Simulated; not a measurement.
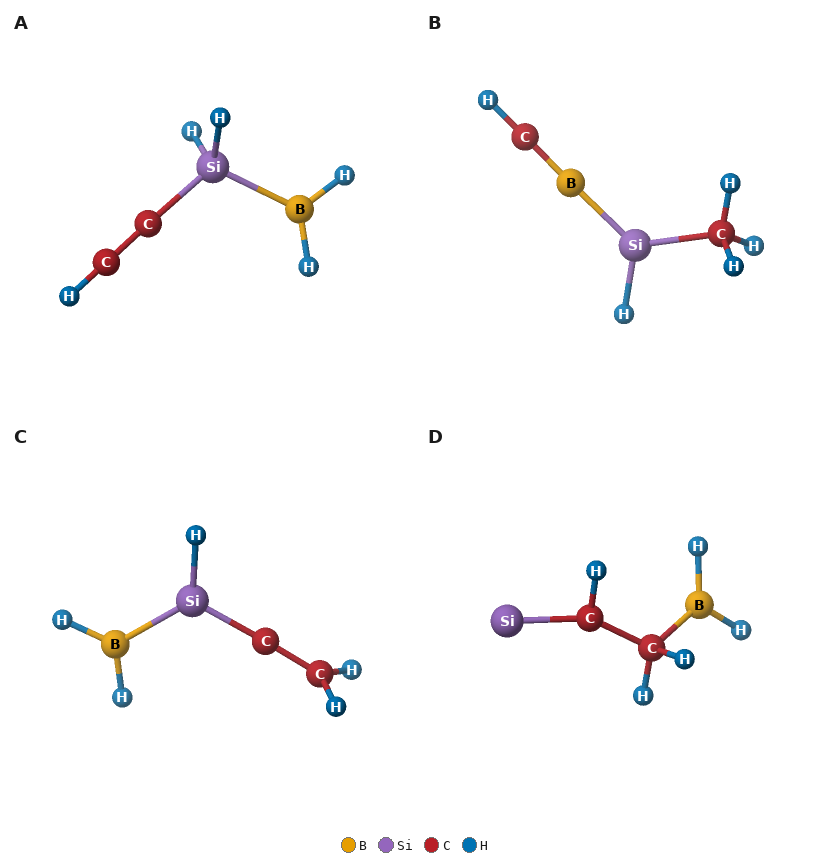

4 stationary structures of one formula. Geometries: PBE0-D4/def2-TZVP. Electronic energies: RHF-CCSD(T) (frozen core)/def2-TZVPP, without zero-point energy. No frequency run is at hand to confirm each as a minimum. Each is one conformer, not always the lowest.

> Rank them by energy, lowest first.

A is lowest; D lies 7.7 kcal/mol above it, C lies 11.7 kcal/mol above it, B lies 15.8 kcal/mol above it.

Time and hardware: 4 timed runs behind this (CCSD(T)/def2-TZVPP; inputs of 9 atoms) took 52 to 57 s of wall time each, on 2 threads of Arm Neoverse V1. The hosts were shared, so the times are rough. The program was a development build.
